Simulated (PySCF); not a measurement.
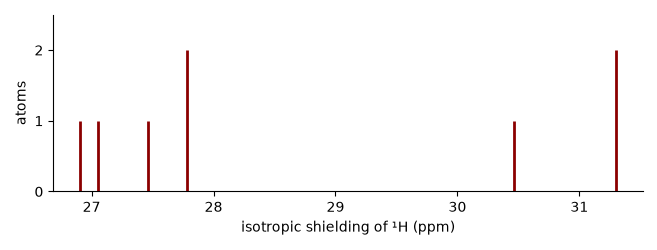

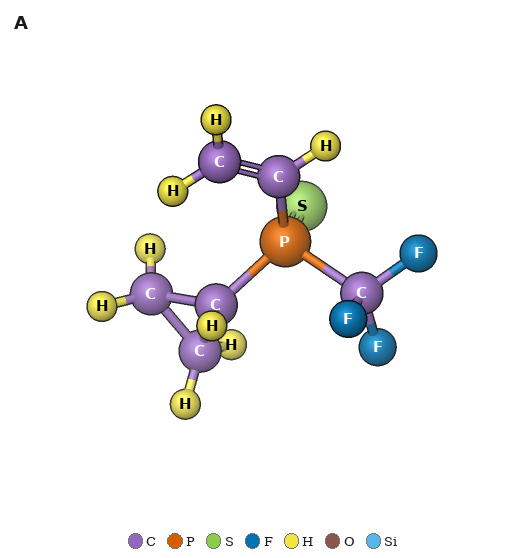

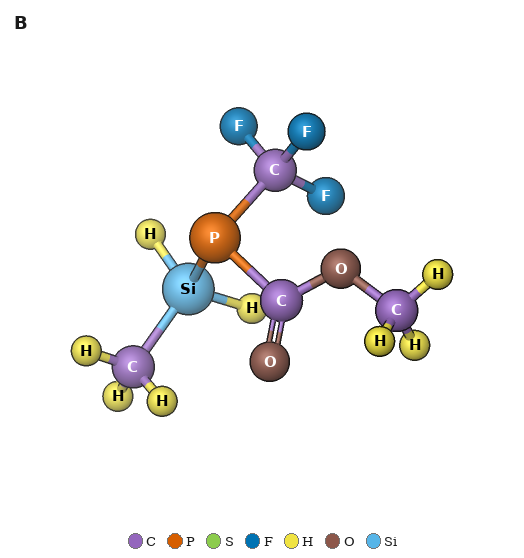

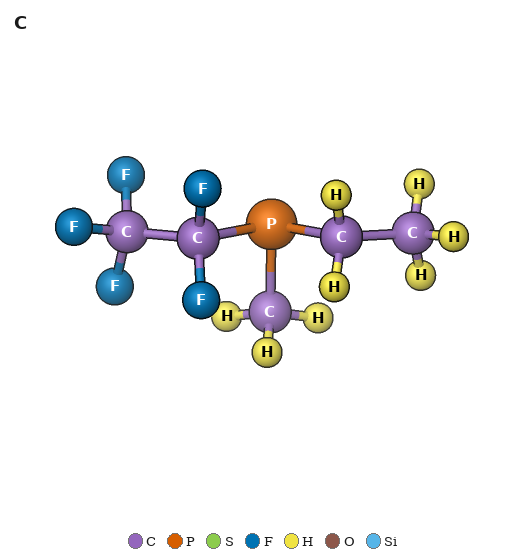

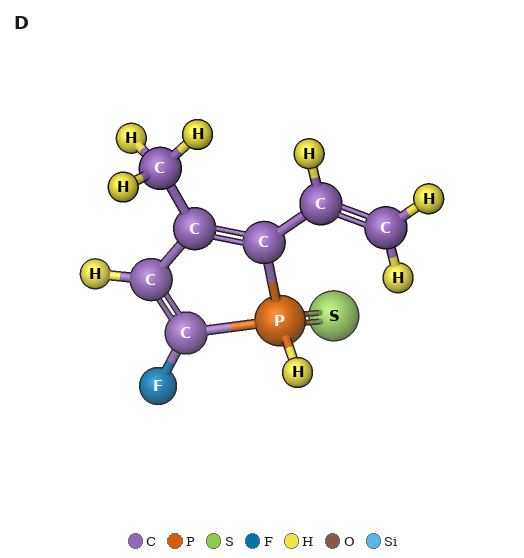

The sticks are computed shieldings of one of the molecules, for one fixed geometry (GFN2-xTB) with near-equal lines merged to their mean. Low shielding means a high chemical shift. Method: GIAO PBE0/pcSseg-1 NMR shielding, non-relativistic, gas phase (PySCF 2.14.0).

### Match the spectrum to a structure.

B, `COC(=O)P([SiH2]C)C(F)(F)F`. Its 8 H atoms give lines at 26.90, 27.05, 27.46, 27.78 (2 atoms), 30.46, 31.30 (2 atoms) ppm.

The geometry is semi-empirical. Around P, Si such bond lengths and angles can be off by a tenth of an ångström or more and by several degrees, and values that hang on the shape move with them.

Cost: 4 timed runs behind this (PBE0/pcSseg-1 NMR shielding; inputs of 18 to 19 atoms) took 1.9 to 3.5 min of wall time each, on one thread (processor not recorded).
